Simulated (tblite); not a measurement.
**C2H7BNP (SMILES C[B@@H-]([P@H3+])C#N) at IPEA1-xTB**

What is the energy change on altering one bond length of C2H7BNP at IPEA1-xTB? The job is set up through a Python script.

The results are computed with tblite 0.8.0.

30 further runs of the same task are left out: 30 set aside as unsound or not needed.

## (1) The structure to begin with

C2H7BNP has 12 atoms, charge 0, and is taken as a singlet. As SMILES, `C[B@@H-]([P@H3+])C#N`. The coordinates come from a GFN2-xTB relaxation.

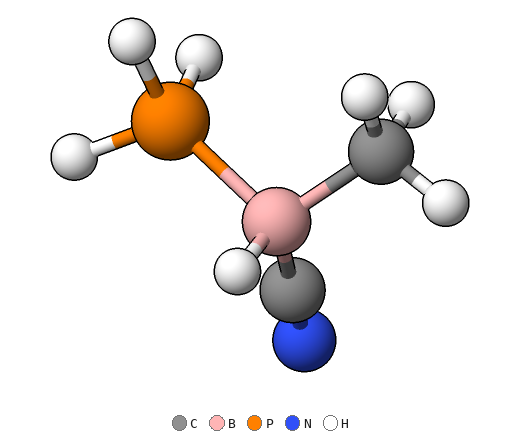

The structure, seen from a chosen angle (carbon grey, boron pink, phosphorus orange, nitrogen blue, hydrogen white).

## (2) Energy and gradient at IPEA1-xTB

File molecule.xyz:

```xyz
12

C     -1.241280    -0.546500     0.749770
B      0.280060     0.033070     0.653340
P      0.860930    -0.253050    -1.175990
C      0.354490     1.584370     0.740100
N      0.407410     2.730420     0.796210
H     -1.279470    -1.619860     0.561110
H     -1.917850    -0.064880     0.042530
H     -1.654590    -0.383810     1.742340
H      1.078540    -0.492140     1.366190
H      0.932640    -1.526860    -1.714590
H      2.091490     0.213740    -1.597390
H      0.087630     0.325510    -2.163610
```

File xtb_job.py:

```python
# IPEA1-xTB energy and gradient
import json
import numpy as np
from tblite.interface import Calculator
from tblite.interface import symbols_to_numbers

symbols = list(map(str, np.loadtxt("molecule.xyz", skiprows=2, usecols=0, dtype=str, ndmin=1)))
numbers = np.array(symbols_to_numbers(symbols))
positions = np.loadtxt("molecule.xyz", skiprows=2, usecols=(1, 2, 3), ndmin=2) / 0.52917721

calc = Calculator("IPEA1-xTB", numbers, positions, charge=0, uhf=0)
calc.set("accuracy", 0.1)
calc.add("spin-polarization", 1.0)
wfn = calc.singlepoint()

print(f"Total energy: {wfn.get('energy') * 27.211386:.8f} eV")
eps = np.atleast_2d(wfn.get("orbital-energies")) * 27.211386
occ = np.atleast_2d(wfn.get("orbital-occupations"))
filled = occ.sum(axis=0) if eps.shape[0] == 1 else occ[0]
homo = np.nonzero(filled > 0.5)[0].max()
print("  MO   occupation   energy/eV")
for i in range(max(0, homo - 4), min(eps.shape[1], homo + 5)):
    print(f"{i + 1:4d} {filled[i]:10.4f} {eps[0, i]:12.4f}")
mu = wfn.get("dipole") * 2.541746
print(f"dipole: {np.linalg.norm(mu):.4f} D, components " + " ".join(f"{c:.4f}" for c in mu))
q = wfn.get("charges")
g = wfn.get("gradient")
print("atom     charge      dE/dx        dE/dy        dE/dz   (Eh/bohr)")
for i, s in enumerate(symbols):
    print(f"{s:<2}{i + 1:<3} {q[i]:9.4f} {g[i, 0]:12.7f} {g[i, 1]:12.7f} {g[i, 2]:12.7f}")
print(f"gradient norm {np.linalg.norm(g):.6f} Eh/bohr")
out = {k: np.asarray(wfn.get(k)).tolist() for k in ("energy", "gradient", "charges", "dipole", "orbital-energies", "orbital-occupations")}
out.update(symbols=symbols, positions=(positions * 0.529177210903).tolist())
json.dump(out, open("results.json", "w"))
```

The run is started by

```sh
python xtb_job.py
```

The program printed:

```text
------------------------------------------------------------
  cycle        total energy    energy error   density error
------------------------------------------------------------
      1     -16.25376509934  -1.6568268E+01   3.8369689E-01
      2     -16.11143898448   1.4232611E-01   3.2110839E-01
      3     -16.38760944528  -2.7617046E-01   2.0614113E-01
      4     -16.64997789601  -2.6236845E-01   4.7804381E-02
      5     -16.66881126080  -1.8833365E-02   9.5558240E-03
      6     -16.66906189188  -2.5063108E-04   5.6768349E-03
      7     -16.66927411265  -2.1222077E-04   1.1954946E-03
      8     -16.66928189634  -7.7836871E-06   4.5181403E-04
      9     -16.66928214992  -2.5358266E-07   8.5467699E-05
     10     -16.66928214344   6.4798975E-09   4.4396392E-05
     11     -16.66928216682  -2.3377503E-08   3.2224274E-06
     12     -16.66928216686  -4.6757265E-11   6.4772275E-07
------------------------------------------------------------

 total:                                   0.042 sec
Total energy: -453.59427139 eV
  MO   occupation   energy/eV
  10     1.0000     -14.2519
  11     1.0000     -14.1806
  12     1.0000     -13.2957
  13     1.0000     -12.9752
  14     1.0000     -12.8441
  15     0.0000      -6.9211
  16     0.0000      -6.5301
  17     0.0000      -6.4880
  18     0.0000      -5.9910
dipole: 7.4084 D, components 1.0013 -5.0029 -5.3715
atom     charge      dE/dx        dE/dy        dE/dz   (Eh/bohr)
C 1     -0.0943   -0.0008324    0.0008206    0.0014804
B 2     -0.1543   -0.0025264    0.0008316   -0.0077423
P 3      0.0972   -0.0108323    0.0037501    0.0378917
C 4      0.0856   -0.0009013   -0.0075992   -0.0016949
N 5     -0.2731    0.0002275   -0.0003959    0.0017453
H 6      0.0281    0.0023891    0.0054916    0.0012317
H 7      0.0244    0.0035243   -0.0006593    0.0024185
H 8      0.0268    0.0030467   -0.0012660   -0.0065096
H 9     -0.0224   -0.0005177    0.0026680   -0.0039616
H 10     0.0949    0.0014814   -0.0094206   -0.0075952
H 11     0.0955    0.0093795    0.0025311   -0.0061199
H 12     0.0916   -0.0044385    0.0032479   -0.0111441
gradient norm 0.047642 Eh/bohr
```

It took 0.45 s on 1 thread of Intel Xeon at 2.50GHz (Skylake/Cascade Lake), shared host.

## (3) The distorted shape at the same level

File job.py:

```python
# IPEA1-xTB energy and gradient
import json
import numpy as np
from tblite.interface import Calculator
from tblite.interface import symbols_to_numbers

geometry = """
C     -1.300823    -1.787529     0.680363
B      0.220517    -1.207959     0.583933
P      0.801387    -1.494079    -1.245397
C      0.354490     1.584370     0.740100
N      0.407410     2.730420     0.796210
H     -1.339013    -2.860889     0.491703
H     -1.977393    -1.305909    -0.026877
H     -1.714133    -1.624839     1.672933
H      1.018997    -1.733169     1.296783
H      0.873097    -2.767889    -1.783997
H      2.031947    -1.027289    -1.666797
H      0.028087    -0.915519    -2.233017
"""
lines = [l.split() for l in geometry.strip().splitlines()]
symbols = [l[0] for l in lines]
numbers = np.array(symbols_to_numbers(symbols))
positions = np.array([l[1:4] for l in lines], float) / 0.52917721

tb = Calculator("IPEA1-xTB", numbers, positions, charge=0, uhf=0)
tb.set("accuracy", 0.1)
tb.add("spin-polarization", 1.0)
sp = tb.singlepoint()

print(f"Energy: {sp.get('energy'):.8f} Eh")
eps = np.atleast_2d(sp.get("orbital-energies")) * 27.211386
occ = np.atleast_2d(sp.get("orbital-occupations"))
filled = occ.sum(axis=0) if eps.shape[0] == 1 else occ[0]
homo = np.nonzero(filled > 0.5)[0].max()
print("  MO   occupation   energy/eV")
for i in range(max(0, homo - 4), min(eps.shape[1], homo + 5)):
    print(f"{i + 1:4d} {filled[i]:10.4f} {eps[0, i]:12.4f}")
mu = sp.get("dipole") * 2.541746
print(f"dipole: {np.linalg.norm(mu):.4f} D, components " + " ".join(f"{c:.4f}" for c in mu))
q = sp.get("charges")
g = sp.get("gradient")
print("atom     charge      dE/dx        dE/dy        dE/dz   (Eh/bohr)")
for i, s in enumerate(symbols):
    print(f"{s:<2}{i + 1:<3} {q[i]:9.4f} {g[i, 0]:12.7f} {g[i, 1]:12.7f} {g[i, 2]:12.7f}")
print(f"gradient norm {np.linalg.norm(g):.6f} Eh/bohr")
out = {k: np.asarray(sp.get(k)).tolist() for k in ("energy", "gradient", "charges", "dipole", "orbital-energies", "orbital-occupations")}
out.update(symbols=symbols, positions=(positions * 0.529177210903).tolist())
json.dump(out, open("results.json", "w"))
```

The run is started by

```sh
python job.py
```

The program printed:

```text
------------------------------------------------------------
  cycle        total energy    energy error   density error
------------------------------------------------------------
      1     -16.06676553288  -1.6355539E+01   3.4603400E-01
      2     -15.93895013784   1.2781540E-01   3.0302211E-01
      3     -16.21299015394  -2.7404002E-01   1.9372245E-01
      4     -16.34218708198  -1.2919693E-01   9.6147356E-02
      5     -16.46574234593  -1.2355526E-01   1.1533917E-02
      6     -16.46714020520  -1.3978593E-03   6.4861664E-03
      7     -16.46751947908  -3.7927389E-04   2.6203604E-03
      8     -16.46759479747  -7.5318386E-05   9.0002627E-04
      9     -16.46758890426   5.8932127E-06   7.7756623E-04
     10     -16.46759720492  -8.3006636E-06   2.9590045E-04
     11     -16.46759828689  -1.0819733E-06   2.8531074E-05
     12     -16.46759829745  -1.0556793E-08   8.9431438E-06
     13     -16.46759829907  -1.6195756E-09   1.6780338E-06
------------------------------------------------------------

 total:                                   0.037 sec
Energy: -16.46759830 Eh
  MO   occupation   energy/eV
  10     1.0000     -13.7368
  11     1.0000     -13.5583
  12     1.0000     -13.5069
  13     1.0000     -13.4647
  14     1.0000     -11.2009
  15     0.0000      -8.8472
  16     0.0000      -6.7501
  17     0.0000      -6.4908
  18     0.0000      -6.0660
dipole: 9.1842 D, components 0.5454 -7.4322 -5.3679
atom     charge      dE/dx        dE/dy        dE/dz   (Eh/bohr)
C 1     -0.0925   -0.0101205   -0.0272960   -0.0019739
B 2     -0.0859    0.0016757   -0.0098613    0.0082116
P 3      0.0840   -0.0060279   -0.0161039    0.0202571
C 4      0.0256    0.0011491    0.0391473    0.0062888
N 5     -0.2894    0.0011929    0.0251684    0.0007769
H 6      0.0582   -0.0039632    0.0055823    0.0020121
H 7      0.0269    0.0044655    0.0008240    0.0026099
H 8      0.0277    0.0045491    0.0002563   -0.0064436
H 9     -0.0235    0.0000710   -0.0166439   -0.0053656
H 10     0.1002    0.0017445   -0.0083393   -0.0085610
H 11     0.0867    0.0093504    0.0032296   -0.0067088
H 12     0.0820   -0.0040867    0.0040367   -0.0111034
gradient norm 0.069464 Eh/bohr
```

It took 0.37 s on 1 thread of Intel Xeon at 2.50GHz (Skylake/Cascade Lake), shared host.

## (4) Outcome

At IPEA1-xTB:

| quantity | value |
| --- | --- |
| first shape: total energy | -16.66928 Eh |
| first shape: dipole moment | 7.41 D |
| first shape: HOMO energy | -12.84 eV |
| first shape: LUMO energy | -6.92 eV |
| first shape: HOMO–LUMO gap | 5.92 eV |
| first shape: largest force on an atom | 2.036 eV/Å |
| distorted shape: total energy | -16.46760 Eh |
| distorted shape: dipole moment | 9.18 D |
| distorted shape: HOMO energy | -11.20 eV |
| distorted shape: LUMO energy | -8.85 eV |
| distorted shape: HOMO–LUMO gap | 2.35 eV |
| distorted shape: largest force on an atom | 2.040 eV/Å |
| energy change with the B2–C4 bond stretched from 1.556 to 2.800 Å | 5.488 eV |

In words: With the B2–C4 bond stretched from 1.556 to 2.800 Å the energy rises by 5.49 eV (530 kJ/mol). The first shape isn't relaxed at this level, so the change isn't measured from a minimum. The largest force (first shape) is 2.04 eV/Å: the shape isn't a stationary point for this species at this level. Mulliken charges (first shape) run from -0.27 on N5 to +0.10 on P3.
